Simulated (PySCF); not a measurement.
# C2H6Hg (dimethylmercury) at 5 levels

We compute a comparison of 5 runs (BLYP/def2-SVP, PBE/def2-SVP, SVWN5/def2-SVP, TPSS/def2-SVP, revPBE/def2-SVP) of C2H6Hg (dimethylmercury). 

Program for the calculation: PySCF 2.14.0.

1 further run of the same task is left out (it didn't finish).

**1. The system as given**

C2H6Hg has 9 atoms, charge 0, and is taken as a singlet. SMILES: `[CH3][Hg][CH3]`. The C1–H6 distance was set to 1.638 Å, away from the relaxed value. At this shape a bond of the SMILES string is far longer than usual.

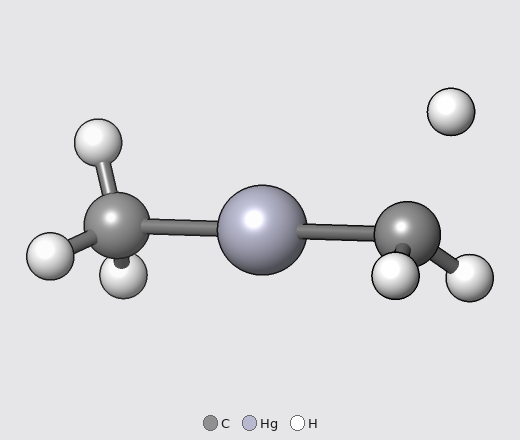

Viewed from a chosen angle; carbon grey, mercury light grey, hydrogen white.

**2. The energy at BLYP/def2-SVP (core potential) (run 1)**

Contents of run.py:

```python
from pyscf import gto, dft

mol = gto.M(
    atom='''
C     -1.697465     1.871129    -2.737607
Hg     0.278886    -0.801718    -0.586248
C      2.255218    -3.474604     1.565130
H     -3.400505     1.032866    -3.546655
H     -0.520449     2.571481    -4.280870
H     -2.534104     4.276450    -0.978784
H      1.398416    -5.341029     1.365442
H      4.220439    -3.591086     0.947170
H      2.230519    -2.957385     3.562476
''',
    unit='bohr',
    ecp={'Hg': 'def2-svp'},
    verbose=3,
    max_memory=1860,
    charge=0,
    spin=0,
    basis='def2-svp',
)

calc0 = dft.RKS(mol)
calc0.xc = 'blyp'
calc0.conv_tol = 1e-10
calc0.grids.level = 5
calc0.kernel()
if not calc0.converged:
    calc0 = calc0.newton().run(calc0.mo_coeff, calc0.mo_occ)

e_final = calc0.e_tot
print('Final energy', e_final)
```

Run with:

```bash
$ OMP_NUM_THREADS=1 python run.py
```

Standard output:

```text
converged SCF energy = -233.072166263278
Final energy -233.0721662632783
```

Run time: 23 s. Hardware: 1 thread of Arm Neoverse V1, shared host; peak memory 0.45 GiB.

**3. A single-point energy at PBE/def2-SVP (core potential) (run 2)**

Contents of run.py:

```python
from pyscf import gto, dft

molecule = gto.Mole()
molecule.atom = '''
C     -1.697465     1.871129    -2.737607
Hg     0.278886    -0.801718    -0.586248
C      2.255218    -3.474604     1.565130
H     -3.400505     1.032866    -3.546655
H     -0.520449     2.571481    -4.280870
H     -2.534104     4.276450    -0.978784
H      1.398416    -5.341029     1.365442
H      4.220439    -3.591086     0.947170
H      2.230519    -2.957385     3.562476
'''
molecule.unit = 'bohr'
molecule.spin = 0
molecule.verbose = 4
molecule.charge = 0
molecule.basis = 'def2-svp'
molecule.ecp = {'Hg': 'def2-svp'}
molecule.max_memory = 1860
molecule.build()

mf = dft.RKS(molecule)
mf.xc = 'pbe'
mf.conv_tol = 1e-10
mf.grids.level = 5
mf.kernel()
if not mf.converged:
    mf = mf.newton().run(mf.mo_coeff, mf.mo_occ)

energy = mf.e_tot
print('E = %.10f Eh' % energy)
```

Run with:

```bash
$ OMP_NUM_THREADS=1 python run.py
```

Standard output:

```text
PySCF version 2.14.0

[... 88 lines left out ...]
converged SCF energy = -233.069078280507
E = -233.0690782805 Eh
```

Wall time 23 s (1 thread of Arm Neoverse V1, shared host); peak memory 0.45 GiB.

Runs 3 to 4 aren't shown in full; the table further down has their settings and results.

**4. The energy at revPBE/def2-SVP (core potential) (run 5)**

Contents of run.py:

```python
from pyscf import gto, dft

molecule = gto.Mole()
molecule.atom = [
    ('C', (-0.898260, 0.990159, -1.448679)),
    ('Hg', (0.147580, -0.424251, -0.310229)),
    ('C', (1.193410, -1.838681, 0.828231)),
    ('H', (-1.799470, 0.546569, -1.876809)),
    ('H', (-0.275410, 1.360769, -2.265339)),
    ('H', (-1.340990, 2.263000, -0.517950)),
    ('H', (0.740010, -2.826351, 0.722561)),
    ('H', (2.233360, -1.900321, 0.501221)),
    ('H', (1.180340, -1.564981, 1.885181)),
]
molecule.charge = 0
molecule.ecp = {'Hg': 'def2-svp'}
molecule.verbose = 4
molecule.max_memory = 1860
molecule.basis = 'def2-svp'
molecule.spin = 0
molecule.build()

mf = dft.RKS(molecule)
mf.xc = 'revpbe'
mf.grids.level = 5
mf.conv_tol = 1e-10
mf.kernel()
if not mf.converged:
    mf = mf.newton().run(mf.mo_coeff, mf.mo_occ)

e_tot = mf.e_tot
print(f'total energy: {e_tot:.8f} hartree')
```

Run with:

```bash
$ OMP_NUM_THREADS=1 python run.py
```

Standard output:

```text
PySCF version 2.14.0

[... 87 lines left out ...]
converged SCF energy = -233.211444293995
total energy: -233.21144429 hartree
```

Run time: 23 s. Hardware: 1 thread of Arm Neoverse V1, shared host; peak memory 0.45 GiB.

**5. All runs side by side**

| run | level | energy (Eh) | dipole moment (D) | HOMO energy (eV) | LUMO energy (eV) | wall time |
| --- | --- | --- | --- | --- | --- | --- |
| 1 | BLYP/def2-SVP (core potential) | -233.072166 | 0.65 | -5.84 | -1.10 | 23 s |
| 2 | PBE/def2-SVP (core potential) | -233.069078 | 0.57 | -6.02 | -1.15 | 23 s |
| 3 | SVWN5/def2-SVP (core potential) | -232.169870 | 0.44 | -6.21 | -1.29 | 14 s |
| 4 | TPSS/def2-SVP (core potential) | -233.132895 | 0.69 | -6.05 | -0.97 | 46 s |
| 5 | revPBE/def2-SVP (core potential) | -233.211444 | 0.62 | -5.96 | -1.09 | 23 s |

**6. Results**

| quantity | value |
| --- | --- |
| run 5: total energy | -233.21144 Eh |
| run 5: dipole moment | 0.62 D |
| run 5: HOMO energy | -5.96 eV |
| run 5: LUMO energy | -1.09 eV |
| run 5: HOMO–LUMO gap | 4.87 eV |

**Reading.** The dipole moment (its size) runs from 0.44 D (SVWN5/def2-SVP) to 0.69 D (TPSS/def2-SVP). The HOMO–LUMO gap runs from 4.74 eV (BLYP/def2-SVP) to 5.07 eV (TPSS/def2-SVP). Totals of different functionals can't be ranked against each other. All runs together took 2.2 min, the longest 46 s.
